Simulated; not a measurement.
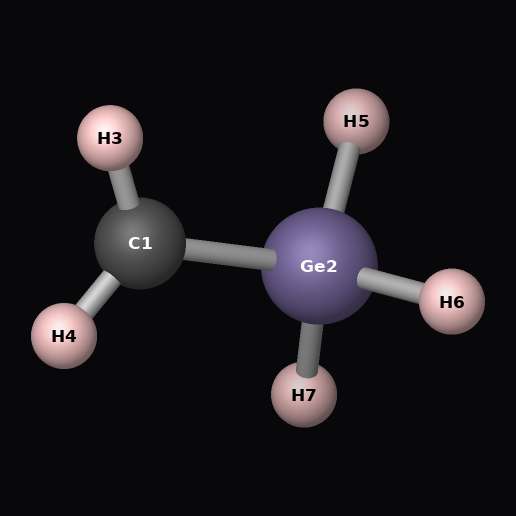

The atoms are numbered. Charge 0, doublet. The geometry was computed by an optimisation with PBE-D4/def2-SVP. No frequency run is at hand to confirm it as a minimum.

What are the angles Ge2–C1–H3, Ge2–C1–H4, H3–C1–H4, C1–Ge2–H5, C1–Ge2–H6, C1–Ge2–H7, H5–Ge2–H6, H5–Ge2–H7, H6–Ge2–H7?

| angle | degrees |
| --- | --- |
| Ge2–C1–H3 | 121.8 |
| Ge2–C1–H4 | 122.0 |
| H3–C1–H4 | 116.1 |
| C1–Ge2–H5 | 110.3 |
| C1–Ge2–H6 | 111.1 |
| C1–Ge2–H7 | 110.3 |
| H5–Ge2–H6 | 107.4 |
| H5–Ge2–H7 | 109.8 |
| H6–Ge2–H7 | 107.8 |

Time and hardware: the run behind this (7 atoms in its input) needed 3.2 s of wall time on 4 threads (processor not recorded). The program was a development build.
